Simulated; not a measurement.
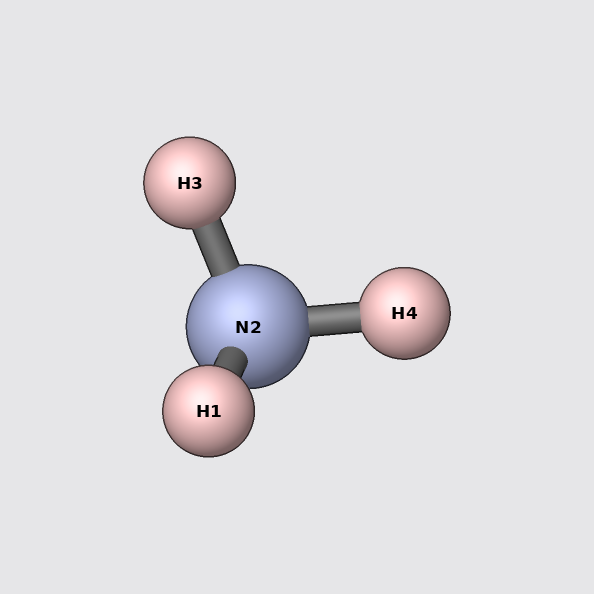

The questions are on Mulliken charges. Computed geometry: PBE0-D4/def2-TZVP optimisation. Method: RKS PBE0-D4/def2-TZVP.

Give the Mulliken charges atom by atom.

| atom | value (e) |
| --- | --- |
| H1 | 0.23 |
| N2 | −0.70 |
| H3 | 0.23 |
| H4 | 0.23 |

Mulliken values depend strongly on the basis set and can even reverse the polarity of a bond.

Run time: the PBE0-D4/def2-TZVP vibrational analysis behind this (4 atoms in its input) took 1.8 s of wall time on 8 threads of Arm Neoverse V2. The host was shared, so the time is rough. The program was a development build.
